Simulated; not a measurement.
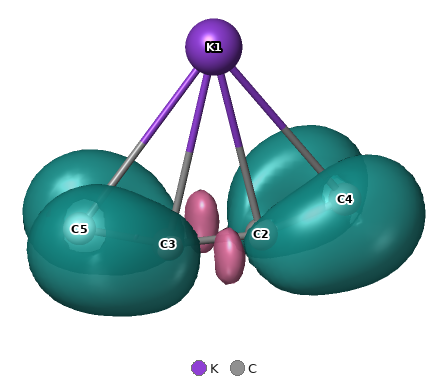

Figure. C$_{4}$K (doublet). Isosurfaces of the spin density (α minus β) at +0.02 (teal) and −0.02 e/Å³ (pink), seen at a tilt.

Geometry: r2SCAN-D4/def2-SVP.

Theory: UKS PBE0-D4/def2-TZVP.

```xyz
5

K    -0.4848    1.9955    0.0422
C     0.8097   -0.5042    0.0660
C    -0.4928   -0.8193    0.0062
C     1.9394    0.1129    0.0280
C    -1.7715   -0.7848   -0.1423
```

> Describe the spin distribution.

The unpaired spin (1 electron) lies mostly on C4 (about 0.3), C5 (about 0.3), C3 (about 0.1) and C2 (about 0.1), in electrons by Hirshfeld's partition.

The PBE0-D4/def2-TZVP single point behind this (5 atoms in its input) took 11 s on 2 threads of Arm Neoverse V2. The host was shared, and the program was a development build.
